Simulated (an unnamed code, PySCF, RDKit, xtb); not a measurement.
**Solving CH4Se2, step by step**

Task: start from the formula CH4Se2, draw up candidate structures, narrow them down in stages, and characterise the one that lies lowest at 298.15 K.

Plan: many cheap relaxations first (GFN2-xTB), then density-functional screening, relaxation at PBE0-D3(BJ)/def2-SVP, vibrations and a final energy. The numbers are computed, not measured.

7 further runs of the same task are left out: 7 set aside as unsound or not needed.

## Step 1: Candidates

A program enumerates the bonding patterns with one Lewis structure each (two rings at most, one unusual centre or charged pair), with their diastereomers. O–O, O–halogen and N–halogen bonds and N–N–N chains are not drawn. That gives 5 candidates.

| label | SMILES | spin |
| --- | --- | --- |
| c029 | C=[SeH][SeH] | singlet |
| c065 | C[SeH]=[Se] | singlet |
| c395 | [SeH]C[SeH] | singlet |
| c551 | C[Se][SeH] | singlet |
| c626 | C1[SeH]=[SeH]1 | singlet |

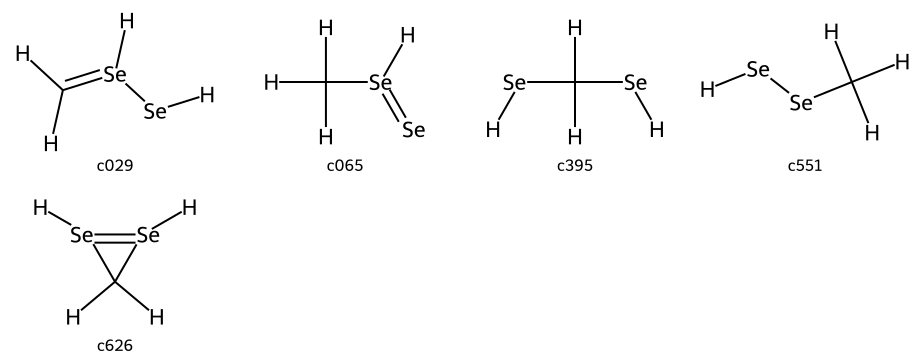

Structural formulas of the candidates.

Candidates are built by distance geometry, with a force field where one applies, in up to four conformers (letters a to d). 10 starts with atoms placed at random are added, to find patterns that the rules miss.

## Step 2: Cheap relaxation of all starts

All 15 starts are relaxed the same way. One of them, c230 (atoms placed at random), in full:

File start.xyz:

```xyz
7
c230
C     -1.628850     1.310470    -0.810490
Se     0.996810     0.383780    -0.630080
Se     0.516270    -1.554330    -1.412150
H     -0.380130    -0.858710    -0.591120
H     -0.883080     0.640520    -1.560830
H     -0.881410     0.175290    -0.585930
H     -1.129270     1.009780     0.126860
```

Launch:

```console
$ xtb start.xyz --gfn 2 --opt
```

The log of the run, cut to the lines that bear on the results:

```text
* xtb version 6.7.1
[...]
          :  # basis functions                  28          :
[...]
          :  # electrons                        20          :
[...]
          :  Hamiltonian                  GFN2-xTB          :
[...]
          :  net charge                          0          :
          :  unpaired electrons                  0          :
[...]
   *** convergence criteria satisfied after 16 iterations ***
[...]
   *** GEOMETRY OPTIMIZATION CONVERGED AFTER 35 ITERATIONS ***
[...]
   *** convergence criteria satisfied after 3 iterations ***
[...]
         ::                     SUMMARY                     ::
         :::::::::::::::::::::::::::::::::::::::::::::::::::::
         :: total energy             -10.546606460345 Eh    ::
         :: gradient norm              0.000362476887 Eh/a0 ::
         :: HOMO-LUMO gap              3.514346056428 eV    ::
         ::.................................................::
         :: SCC energy               -10.611534535528 Eh    ::
         :: -> isotropic ES            0.002245396521 Eh    ::
         :: -> anisotropic ES          0.000513069208 Eh    ::
         :: -> anisotropic XC          0.004285691213 Eh    ::
         :: -> dispersion             -0.004034791355 Eh    ::
         :: repulsion energy           0.064928075184 Eh    ::
         :: add. restraining           0.000000000000 Eh    ::
         :: total charge              -0.000000000000 e     ::
         :::::::::::::::::::::::::::::::::::::::::::::::::::::
[...]
        10        2.0000           -0.3814872             -10.3808 (HOMO)
        11                         -0.2523374              -6.8665 (LUMO)
[...]
     #   Z          covCN         q      C6AA      α(0)
     1   6          3.740    -0.074    21.989     6.691
     2  34          1.937    -0.105   239.262    26.953
     3  34          1.895    -0.152   240.838    27.042
     4   1          0.923     0.136     1.489     1.908
     5   1          0.925     0.066     2.131     2.283
     6   1          0.925     0.063     2.165     2.301
     7   1          0.925     0.065     2.138     2.286
[...]
     #   Z sym  total        # sym  WBO       # sym  WBO       # sym  WBO
 ---------------------------------------------------------------------------
     1   6      3.984 --     2      1.033     6      0.972     5      0.971
                             7      0.969
     2  34      2.475 --     3      1.338     1      1.033
     3  34      2.329 --     2      1.338     4      0.939
     4   1      0.981 --     3      0.939
     5   1      0.996 --     1      0.971
     6   1      0.996 --     1      0.972
     7   1      0.996 --     1      0.969
 ---------------------------------------------------------------------------
[...]
molecular dipole:
                 x           y           z       tot (Debye)
 q only:       -0.655       0.010       0.193
   full:       -0.855       0.211       0.199       2.294
molecular quadrupole (traceless):
[...]
          | TOTAL ENERGY              -10.546606460345 Eh   |
          | GRADIENT NORM               0.000362476887 Eh/α |
          | HOMO-LUMO GAP               3.514346056428 eV   |
           -------------------------------------------------
[...]
```

## Step 3: What the search left

15 of the 15 relaxations converged; 4 ended on a minimum already found. 11 distinct structures remain:

| label | start | SMILES after | spin | energy (kcal/mol) | note |
| --- | --- | --- | --- | --- | --- |
| c230 | random and drawn | C[Se][SeH] | singlet | 0.0 |  |
| c065a | drawn | C[SeH]=[Se] | singlet | 13.0 |  |
| c626a | drawn and random | [SeH]C[SeH] | singlet | 30.1 | bonds changed |
| c395a | drawn | [SeH]C[SeH] | singlet | 31.8 |  |
| c029a | drawn and random | C=[SeH][SeH] | singlet | 55.0 |  |
| c130 | random | C=[SeH][SeH] | singlet | 56.0 |  |
| c422 | random | [SeH][CH][SeH2] ‡ | singlet | 88.6 |  |
| c005 | random | [CH][Se][SeH].[H][H] | singlet | 88.7 | fell apart |
| c892 | random | [CH][SeH].[SeH2] | singlet | 99.3 | fell apart |
| c874 | random | [CH][SeH].[SeH2] | singlet | 99.7 | fell apart |
| c812 | random | [C]1[Se][Se]1.[H][H].[H][H] | singlet | 109.8 | fell apart |

‡ marks the bonded skeleton alone, with all bonds drawn single: no Lewis structure was assigned that passes a check against the bond lengths.

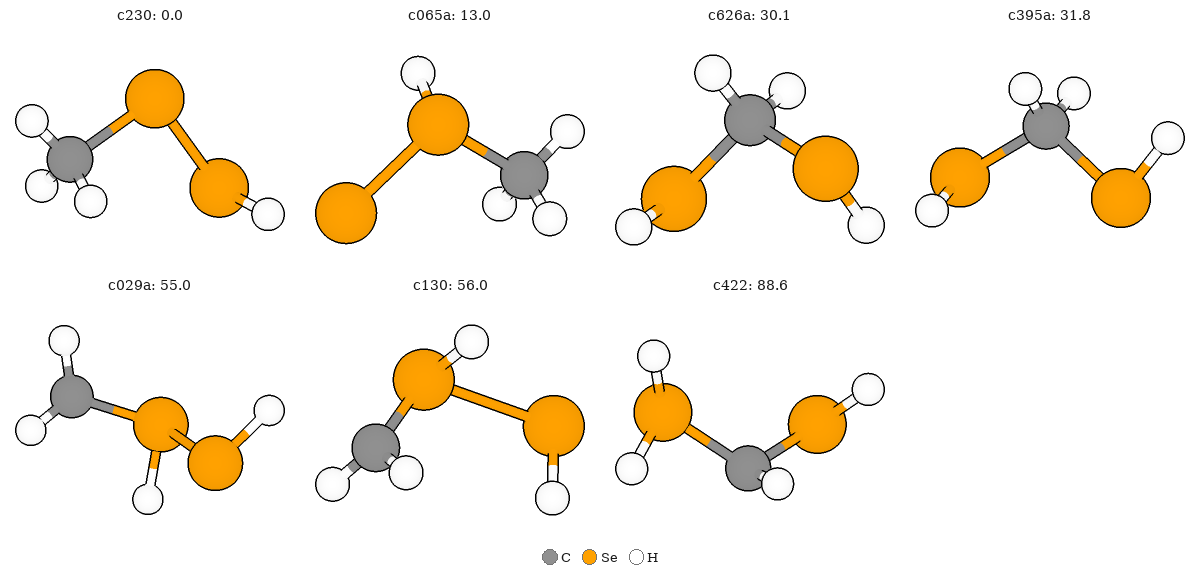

The 7 lowest minima that did not fall apart, with their GFN2-xTB energies in kcal/mol.

## Step 4: Second filter: single points

A choice of the minima (the low ones first, few conformers of a pattern, up to a cap) and the lowest that fell apart get a single point at r2SCAN-D4/def2-SVP on the tight-binding geometry, and one at HF/STO-3G for comparison. The lowest singlets are also tried as triplets at the same geometry (label ending in t). The first, c230:

File input.yaml:

```yaml
crystal:
  periodic: [false, false, false]
  atoms:
    - {symbol: C, position_ang: [-1.070264, 1.055627, -0.697345]}
    - {symbol: Se, position_ang: [0.758108, 0.419714, -0.334918]}
    - {symbol: Se, position_ang: [0.783536, -1.487671, -1.593909]}
    - {symbol: H, position_ang: [0.306476, -2.413658, -0.571499]}
    - {symbol: H, position_ang: [-1.212396, 1.149054, -1.770208]}
    - {symbol: H, position_ang: [-1.788550, 0.357497, -0.275305]}
    - {symbol: H, position_ang: [-1.166570, 2.026237, -0.220556]}
basis:
  gaussian:
    orbitals: def2-SVP
hamiltonian:
  xc: {name: r2SCAN}
  dispersion: d4
scf:
  lower_state_search: "off"
```

Launch:

```console
$ dft run input.yaml --threads 2 --pin off --max-ram 4350MiB --events-out events.jsonl --progress --plain --runs-dir runs
```

The log of the run, cut to the lines that bear on the results:

```text
Warning: RAYON_NUM_THREADS=2 ignored (pool sized by the plan → 2); use --threads N
Functional definition: r2SCAN
  name "r2SCAN"
[...]
1082 factors; their error is unknown
[...]
mean field -131784.04236614 eV, -4842.9742305234 hartree, gradient 6.0e-6 eV, S^2 0.000000; 0 other end points of the search recorded, 0 dependent functions left out
reference -131784.04237428 eV, -4842.9742308227 hartree; 39, 39 occupied and 59, 59 virtual orbitals, 1082 factors
Total energy: -131784.07634082 eV, -4842.9754790698 hartree
Checks for a lower state left out: stability, starts, cluster_reference, orbital_swaps, neighbouring_geometries, increment
```

It took 1.8 s on 2 threads of Arm Neoverse V1, shared host.

Relative energies in kcal/mol, each column from its lowest structure that stays in one piece:

```csv
label,SMILES,spin,GFN2-xTB,HF/STO-3G,r2SCAN-D4/def2-SVP
c230,C[Se][SeH],singlet,0.0,0.0,0.0
c626a,[SeH]C[SeH],singlet,30.1,20.3,14.6
c395a,[SeH]C[SeH],singlet,31.8,21.8,15.6
c065a,C[SeH]=[Se],singlet,13.0,57.9,23.1
c230t,C[Se][SeH],triplet,–,–,81.5
c005,[CH][Se][SeH].[H][H],singlet,88.7,138.9,85.8
c626at,[SeH]C[SeH],triplet,–,–,104.1
```

## Step 5: Refinement at PBE0-D3(BJ)/def2-SVP

3 candidates are relaxed at PBE0-D3(BJ)/def2-SVP (chosen among the lowest in one piece). The first, c230:

Changes to input.yaml since step 4:

```diff
@@ -1 +1,4 @@
+basis:
+  gaussian:
+    orbitals: def2-SVP
 crystal:
@@ -10,9 +13,10 @@
     - {symbol: H, position_ang: [-1.166570, 2.026237, -0.220556]}
-basis:
-  gaussian:
-    orbitals: def2-SVP
+magnetization:
+  spin_polarized: false
 hamiltonian:
-  xc: {name: r2SCAN}
-  dispersion: d4
+  xc: {name: PBE0}
+  dispersion: d3bj
 scf:
   lower_state_search: "off"
+relax:
+  f_tol: 0.003
```

Launch:

```console
$ dft run input.yaml --threads 2 --pin off --max-ram 4350MiB --events-out events.jsonl --progress --plain --runs-dir runs
```

The log of the run, cut to the lines that bear on the results:

```text
Warning: RAYON_NUM_THREADS=2 ignored (pool sized by the plan → 2); use --threads N
[...]
Functional definition: PBE0
  name "PBE0"
[...]
1039 factors; integrals over basis functions are off by at most 3.5e-4 eV
[...]
mean field -131768.24382716 eV, -4842.3936449245 hartree, gradient 8.2e-6 eV, S^2 0.000000; 0 other end points of the search recorded, 0 dependent functions left out
[...]
reference -131768.24384891 eV, -4842.3936457240 hartree; 39, 39 occupied and 59, 59 virtual orbitals, 1039 factors
relax step   1: F+E_penalty+E_count = -131768.38690111 eV  Δ(F+E_penalty+E_count) = +0.000e0 eV  max|allowed force component| = 5.976e-1 eV/Å  Δτ_max = 0.0000 Å  (13 SCF iters, accepted)
[...]
relax step   3: F+E_penalty+E_count = -131768.41249331 eV  Δ(F+E_penalty+E_count) = -1.746e-3 eV  max|allowed force component| = 3.920e-2 eV/Å  Δτ_max = 0.0090 Å  (20 SCF iters, accepted)
[...]
relax step   9: F+E_penalty+E_count = -131768.41269446 eV  Δ(F+E_penalty+E_count) = -4.780e-6 eV  max|allowed force component| = 6.163e-4 eV/Å  Δτ_max = 0.0015 Å  (12 SCF iters, accepted)
Total energy: -131768.41271631 eV, -4842.3998514863 hartree
Atom 0 at    -1.061080     1.045447    -0.699671 Å, force     0.000137     0.000247    -0.000124 eV/Å
Atom 1 at     0.758650     0.447842    -0.344170 Å, force    -0.000307     0.000449    -0.000083 eV/Å
Atom 2 at     0.803115    -1.505525    -1.603653 Å, force    -0.000318    -0.000364     0.000616 eV/Å
Atom 3 at     0.282131    -2.408417    -0.557059 Å, force     0.000268    -0.000318    -0.000509 eV/Å
Atom 4 at    -1.219338     1.165760    -1.778561 Å, force     0.000076     0.000167    -0.000229 eV/Å
Atom 5 at    -1.789177     0.340425    -0.279132 Å, force     0.000183    -0.000332     0.000197 eV/Å
Atom 6 at    -1.163961     2.021268    -0.201495 Å, force    -0.000039     0.000151     0.000133 eV/Å
Dipole moment:    -0.321486     0.038701     0.075033 e Å
Checks for a lower state left out: stability, starts, cluster_reference, orbital_swaps, neighbouring_geometries, increment
```

It took 17 s on 2 threads of Arm Neoverse V1, shared host.

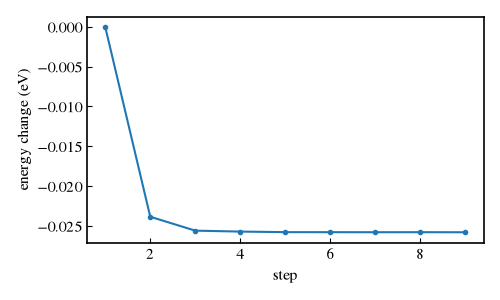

Energy along the run, all evaluated steps.

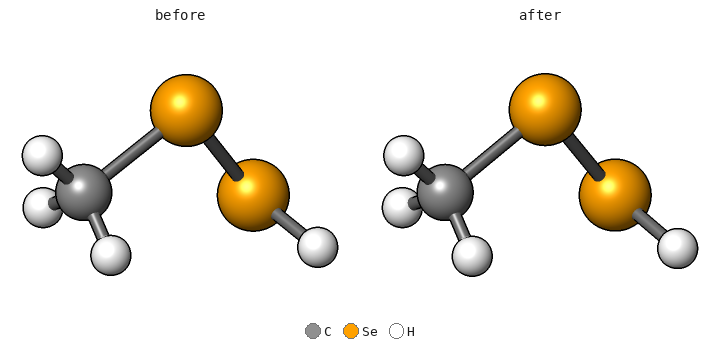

Before and after, at one scale.

After the run. Bond lengths: C1–Se2 1.948 Å, Se2–Se3 2.325 Å, Se3–H4 1.477 Å, C1–H5 1.097 Å, C1–H6 1.097 Å, C1–H7 1.100 Å. Angles: C1–Se2–Se3 100.2°, Se2–C1–H5 110.4°, Se2–C1–H6 110.7°, Se2–C1–H7 106.1°, Se2–Se3–H4 97.1°, H5–C1–H6 110.6°, H5–C1–H7 109.5°, H6–C1–H7 109.5°.

## Step 6: The relaxed candidates

| label | spin | r2SCAN-D4/def2-SVP (kcal/mol) | PBE0-D3(BJ)/def2-SVP, relaxed (kcal/mol) | time |
| --- | --- | --- | --- | --- |
| c230 | singlet | 0.0 | 0.0 | 17 s |
| c626a | singlet | 14.6 | 14.7 | 14 s |
| c395a | singlet | 15.6 | 15.4 | 14 s |

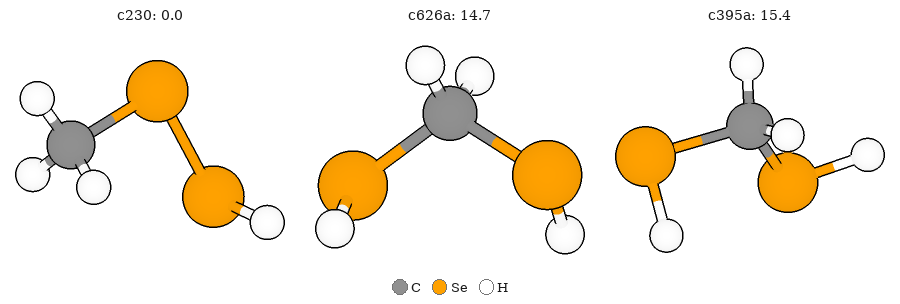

The relaxed structures, with energies at PBE0-D3(BJ)/def2-SVP in kcal/mol.

## Step 7: Harmonic analysis of the finalists

The lowest few in one piece go on as finalists. Harmonic vibrations at PBE0-D3(BJ)/def2-SVP test each finalist and give the zero-point energy and the thermal terms. The first, c230:

File input.yaml:

```yaml
crystal:
  periodic: [false, false, false]
  atoms:
    - {symbol: C, position_ang: [-1.061080, 1.045447, -0.699671]}
    - {symbol: Se, position_ang: [0.758650, 0.447842, -0.344170]}
    - {symbol: Se, position_ang: [0.803115, -1.505525, -1.603653]}
    - {symbol: H, position_ang: [0.282131, -2.408417, -0.557059]}
    - {symbol: H, position_ang: [-1.219338, 1.165760, -1.778561]}
    - {symbol: H, position_ang: [-1.789177, 0.340425, -0.279132]}
    - {symbol: H, position_ang: [-1.163961, 2.021268, -0.201495]}
basis:
  gaussian: {orbitals: def2-SVP}
hamiltonian: {xc: pbe0, dispersion: d3bj}
scf: {lower_state_search: off}
phonons: {}
```

Launch:

```console
$ dft run input.yaml --threads 2 --pin off --max-ram 4350MiB --events-out events.jsonl --progress --plain --runs-dir runs
```

The log of the run, cut to the lines that bear on the results:

```text
Warning: RAYON_NUM_THREADS=2 ignored (pool sized by the plan → 2); use --threads N
[... 2 set-up lines as earlier in the session ...]
[...]
1040 factors; integrals over basis functions are off by at most 3.6e-4 eV
[...]
mean field -131768.27003437 eV, -4842.3946080217 hartree, gradient 7.3e-6 eV, S^2 0.000000; 0 other end points of the search recorded, 0 dependent functions left out
[...]
reference -131768.27005622 eV, -4842.3946088247 hartree; 39, 39 occupied and 59, 59 virtual orbitals, 1040 factors
[...]
1040 factors; integrals over basis functions are off by at most 3.6e-4 eV
mean field -131768.26991286 eV, -4842.3946035565 hartree, gradient 1.9e-6 eV, S^2 0.000000; 0 other end points of the search recorded, 0 dependent functions left out
[...]
reference -131768.26993471 eV, -4842.3946043593 hartree; 39, 39 occupied and 59, 59 virtual orbitals, 1040 factors
[...]
Total energy: -131768.41272100 eV, -4842.3998516587 hartree
Atom 0 at    -1.061080     1.045447    -0.699671 Å, force     0.000192     0.000223    -0.000132 eV/Å
Atom 1 at     0.758650     0.447842    -0.344170 Å, force    -0.000335     0.000456    -0.000093 eV/Å
Atom 2 at     0.803115    -1.505525    -1.603653 Å, force    -0.000309    -0.000361     0.000620 eV/Å
Atom 3 at     0.282131    -2.408417    -0.557059 Å, force     0.000266    -0.000326    -0.000502 eV/Å
Atom 4 at    -1.219338     1.165760    -1.778561 Å, force     0.000058     0.000191    -0.000228 eV/Å
Atom 5 at    -1.789177     0.340425    -0.279132 Å, force     0.000168    -0.000342     0.000202 eV/Å
Atom 6 at    -1.163961     2.021268    -0.201495 Å, force    -0.000039     0.000158     0.000134 eV/Å
Dipole moment:    -0.321486     0.038701     0.075032 e Å
Vibrations: 140.15 175.63 277.53 297.14 604.93 743.25 903.64 910.97 1289.20 1424.91 1443.49 2406.73 3069.84 3188.41 3209.72 cm⁻¹, zero-point energy 1.245145 eV
Checks for a lower state left out: stability, starts, cluster_reference, orbital_swaps, neighbouring_geometries, increment
```

It took 73 s on 2 threads of Arm Neoverse V1, shared host.

## Step 8: Thermal terms of the finalists

At 298.15 K and 1 atm, ideal gas, rigid rotor and harmonic oscillator:

```
label       SMILES     spin  point group  lowest mode (cm⁻¹)  zero-point (kcal/mol)  G − E (kcal/mol)
 c230   C[Se][SeH]  singlet           C1                 140                   28.7               9.2
c626a  [SeH]C[SeH]  singlet           C2                 154                   27.3               8.3
c395a  [SeH]C[SeH]  singlet           C1                 143                   27.2               7.8
```

Chiral structures get −RT ln 2 for their mirror image.

## Step 9: The final energy

Each finalist gets a single point at CCSD(T)/def2-TZVP.

c230, CCSD(T)/def2-TZVP:

Changes to input.yaml since step 7:

```diff
@@ -1 +1,3 @@
+basis:
+  gaussian: {orbitals: def2-TZVP}
 crystal:
@@ -10,6 +12,2 @@
     - {symbol: H, position_ang: [-1.163961, 2.021268, -0.201495]}
-basis:
-  gaussian: {orbitals: def2-SVP}
-hamiltonian: {xc: pbe0, dispersion: d3bj}
-scf: {lower_state_search: off}
-phonons: {}
+correlation: {method: ccsd_t, frozen_orbitals: {C: 1, H: 0, Se: 9}}
```

Launch:

```console
$ dft run input.yaml --threads 2 --pin off --max-ram 4350MiB --events-out events.jsonl --progress --plain --runs-dir runs
```

The log of the run, cut to the lines that bear on the results:

```text
Warning: RAYON_NUM_THREADS=2 ignored (pool sized by the plan → 2); use --threads N
Functional definition: HF
  name "HF"
[...]
1054 factors; integrals over basis functions are off by at most 1.3e-3 eV
[...]
mean field -131700.63088955 eV, -4839.9089152969 hartree, gradient 2.2e-6 eV, S^2 0.000000; 0 other end points of the search recorded, 0 dependent functions left out
19 core orbitals not correlated: weight in the atoms' cores, before any rotation towards them, 1.000 or more for the frozen orbitals, at most 0.000 for the correlated occupied ones
reference -131700.63088955 eV, -4839.9089152969 hartree; 20, 20 occupied and 112, 112 virtual orbitals, 1054 factors
second order -19.41447838 eV of doubles, -0.00000000 eV of singles
cycle   1  -19.52834855 eV  change   -1.1e-1 eV  update   9.3e-2
[...]
cycle   9  -20.11943858 eV  change    3.9e-6 eV  update   2.8e-5
perturbative correction -0.77607461 eV, -0.0285202159 hartree
Total energy: -131721.52640274 eV, -4840.6768112433 hartree
```

Run time: 52 s. Hardware: 2 threads of Arm Neoverse V1, shared host; peak memory 1.1 GiB.

## Step 10: c626a at CCSD(T)/def2-TZVP

File input.yaml:

```yaml
basis:
  gaussian: {orbitals: def2-TZVP}
crystal:
  periodic: [false, false, false]
  atoms:
    - {symbol: C, position_ang: [0.433954, -1.746204, 0.762626]}
    - {symbol: Se, position_ang: [-0.115117, -0.171483, 1.768102]}
    - {symbol: Se, position_ang: [1.676799, -1.470592, -0.710961]}
    - {symbol: H, position_ang: [-0.441667, -2.238253, 0.318603]}
    - {symbol: H, position_ang: [0.868757, -2.429778, 1.504011]}
    - {symbol: H, position_ang: [-0.592756, 0.564326, 0.587511]}
    - {symbol: H, position_ang: [2.688253, -0.788415, 0.110560]}
correlation: {method: ccsd_t, frozen_orbitals: {C: 1, H: 0, Se: 9}}
```

Launch:

```console
$ dft run input.yaml --threads 2 --pin off --max-ram 4350MiB --events-out events.jsonl --progress --plain --runs-dir runs
```

The log of the run, cut to the lines that bear on the results:

```text
Warning: RAYON_NUM_THREADS=2 ignored (pool sized by the plan → 2); use --threads N
[... 2 set-up lines as earlier in the session ...]
[...]
1056 factors; integrals over basis functions are off by at most 9.9e-4 eV
[...]
mean field -131699.91645336 eV, -4839.8826602514 hartree, gradient 1.8e-6 eV, S^2 0.000000; 0 other end points of the search recorded, 0 dependent functions left out
19 core orbitals not correlated: weight in the atoms' cores, before any rotation towards them, 1.000 or more for the frozen orbitals, at most 0.000 for the correlated occupied ones
reference -131699.91645336 eV, -4839.8826602514 hartree; 20, 20 occupied and 112, 112 virtual orbitals, 1056 factors
second order -19.50563690 eV of doubles, -0.00000000 eV of singles
cycle   1  -19.58816504 eV  change   -8.3e-2 eV  update   9.4e-2
[...]
cycle   8  -20.19609056 eV  change   -3.6e-5 eV  update   4.1e-5
perturbative correction -0.77758142 eV, -0.0285755903 hartree
Total energy: -131720.89012534 eV, -4840.6534284802 hartree
```

Wall time 50 s (2 threads of Arm Neoverse V1, shared host); peak memory 1.1 GiB.

## Step 11: Putting it together

Energies in kcal/mol from c230; G adds the thermal terms to the CCSD(T)/def2-TZVP energy. The columns left of the relaxed level are at the tight-binding geometries.

| label | SMILES | spin | GFN2-xTB | HF/STO-3G | r2SCAN-D4/def2-SVP | PBE0-D3(BJ)/def2-SVP | HF/def2-TZVP | MP2/def2-TZVP | CCSD(T)/def2-TZVP | G | share at equilibrium | T1 |
| --- | --- | --- | --- | --- | --- | --- | --- | --- | --- | --- | --- | --- |
| c230 | C[Se][SeH] | singlet | 0.0 | 0.0 | 0.0 | 0.0 | 0.0 | 0.0 | 0.0 | 0.0 | 100.0 % | 0.009 |
| c395a | [SeH]C[SeH] | singlet | 31.8 | 21.8 | 15.6 | 15.4 | 16.6 | 14.7 | 14.9 | 13.5 | < 0.1 % | 0.009 |
| c626a | [SeH]C[SeH] | singlet | 30.1 | 20.3 | 14.6 | 14.7 | 16.5 | 14.4 | 14.7 | 13.7 | < 0.1 % | 0.009 |

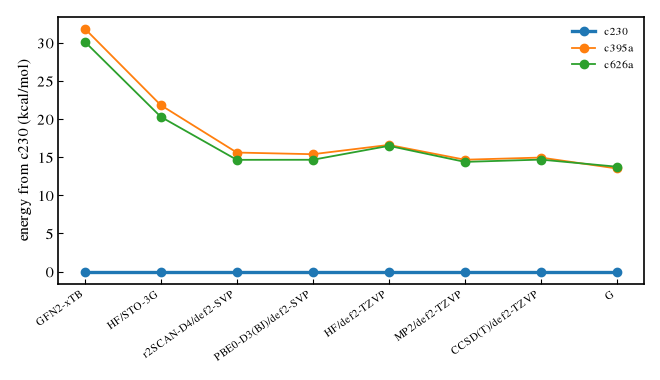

The finalists at each level, measured from c230.

Lowest found: c230, `C[Se][SeH]`, a singlet of point group C1. Bond lengths: C1–Se2 1.948 Å, Se2–Se3 2.325 Å, Se3–H4 1.477 Å, C1–H5 1.097 Å, C1–H6 1.097 Å, C1–H7 1.100 Å. Angles: C1–Se2–Se3 100.2°, Se2–C1–H5 110.4°, Se2–C1–H6 110.7°, Se2–C1–H7 106.1°, Se2–Se3–H4 97.1°, H5–C1–H6 110.6°, H5–C1–H7 109.5°, H6–C1–H7 109.5°.

```xyz
7

C    -1.0611    1.0454   -0.6997
Se    0.7587    0.4478   -0.3442
Se    0.8031   -1.5055   -1.6037
H     0.2821   -2.4084   -0.5571
H    -1.2193    1.1658   -1.7786
H    -1.7892    0.3404   -0.2791
H    -1.1640    2.0213   -0.2015
```

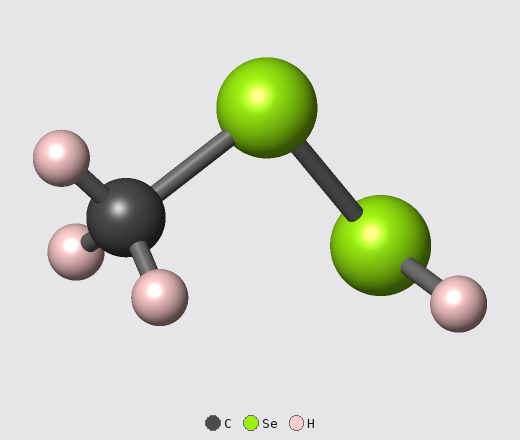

The lowest structure found, seen from a chosen angle (carbon dark grey, selenium green, hydrogen pink).

(Part 1 of 2 ends here.)
